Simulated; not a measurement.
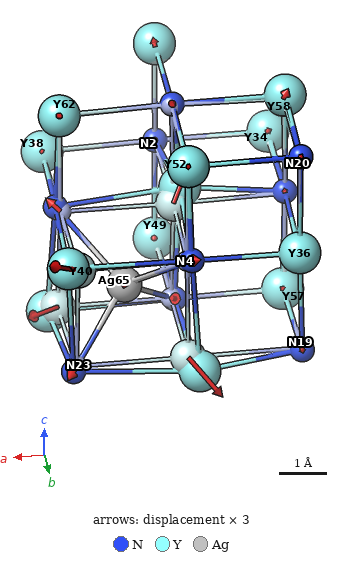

A relaxation of a defect cell of composition N32Y32Ag (cell charge +1). The starting structure is drawn faded, the final one solid; red arrows show the displacements, 3 times their true length.

The picture is a ball-and-stick view of the atoms within 4.2 Å of the atom that moves most (axes of the cell of the calculation (origin shifted)), seen from a free direction.

Level of theory: DFT, PBEsol, PAW, plane waves. (plane-wave cutoff 420 eV; k-point mesh 1 × 1 × 1; mesh shifted by (0.25, 0.25, 0.25); no spin polarisation; atoms relaxed in a fixed cell; force threshold 0.03 eV/Å; at most 80 steps)

Describe the change and its energy.

Answer. The largest moves, 0.39 Å, are those of Y atoms. Largest moves by element: Y 0.39 Å, N 0.16 Å, Ag 0.06 Å. The lattice vectors keep their values. Near-neighbour distances that change, for instance: Y–Y 3.393 → 4.058 Å, Y–Y 3.393 → 4.033 Å, Y–Y 3.429 → 4.034 Å, Y–Y 3.464 → 4.058 Å. Bond angles that change, for instance: N–Y–N 88.6° → 99.5°, N–Y–N 178.7° → 168.5°, N–Y–N 90.2° → 99.3°. Over 5 geometry steps the energy falls by 9.727 eV per cell of the calculation. The largest force component goes from 9.6 to 0.013 eV/Å. Cost: 9.1 s on 1 × NVIDIA GB300 Max-Q with 8 threads of Arm Neoverse-V2, peak memory 2 GiB.

Limits of the set-up: the cell is charged, on a uniform background, and energies carry no finite-size correction.
